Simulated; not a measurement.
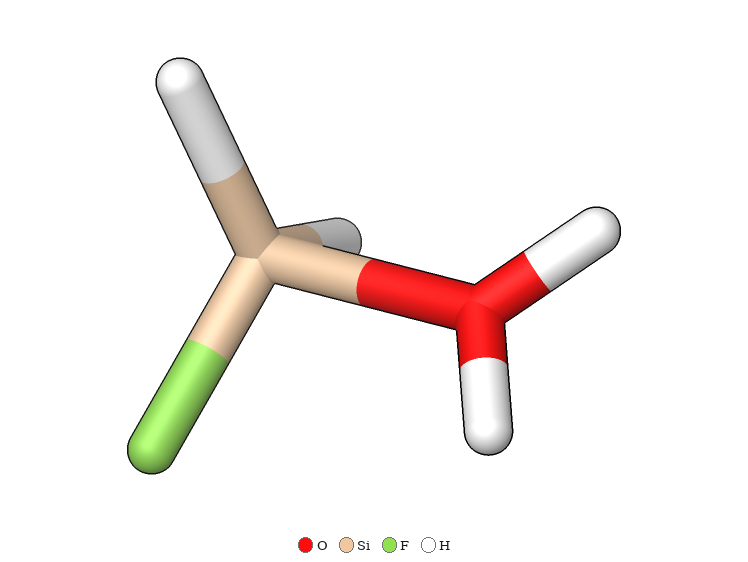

Charge +1, singlet. The computed structure is the end point of a PBE0-D4/def2-TZVP optimisation. No frequency run is at hand to confirm it as a minimum. Method: RKS PBE0-D4/def2-TZVPP.

Computed properties:

The species is FH4OSi(+) (`[OH2+][SiH2]F`).
- HOMO energy (Kohn–Sham orbital): −15.66 eV
- LUMO energy (Kohn–Sham orbital): −6.30 eV
- HOMO–LUMO gap: 9.36 eV
- dispersion correction: −5.6 kJ/mol

Time and hardware: the PBE0-D4/def2-TZVPP run behind this (7 atoms in its input) took 2.6 s of wall time on 2 threads of Arm Neoverse V1. The host was shared with other jobs. The program was a development build.
